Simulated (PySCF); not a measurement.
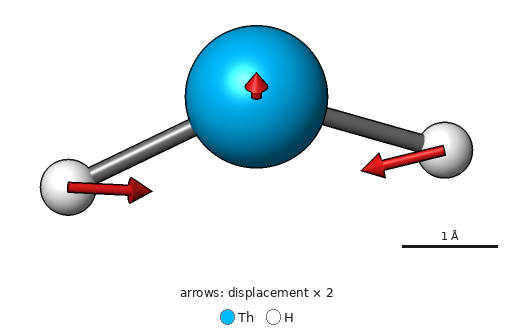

This is a relaxation of ThH2 (charge +2). The starting structure is drawn; red arrows show the displacements, magnified 2 times. The two geometries are superimposed by the best rigid fit.

The picture is a ball-and-stick view, seen at a tilt.

Computed with PySCF 2.14.0, RKS PBE0, Th Stuttgart RSC 1997 with ECP60, H def2-SVP; non-relativistic Hamiltonian with scalar-relativistic core potentials; density fitting. (symmetry kept (C2v))

### What happened in the run?

The largest moves after the best rigid fit, 0.46 Å, are those of H atoms. By element the largest moves are H 0.46 Å, Th 0.16 Å. Among the contacts that change: H–Th 2.206 → 1.930 Å. Among the angles between lasting bonds that change: H–Th–H 131.8° → 107.9°. Over 5 geometry steps the energy falls by 18.6 kcal/mol. The largest force component goes from 2 to 0.0027 eV/Å.

Cost: the PySCF run behind this (3 atoms in its input) took 17 s (wall time) on 2 threads of Arm Neoverse V1. The host was shared, so the time is rough.
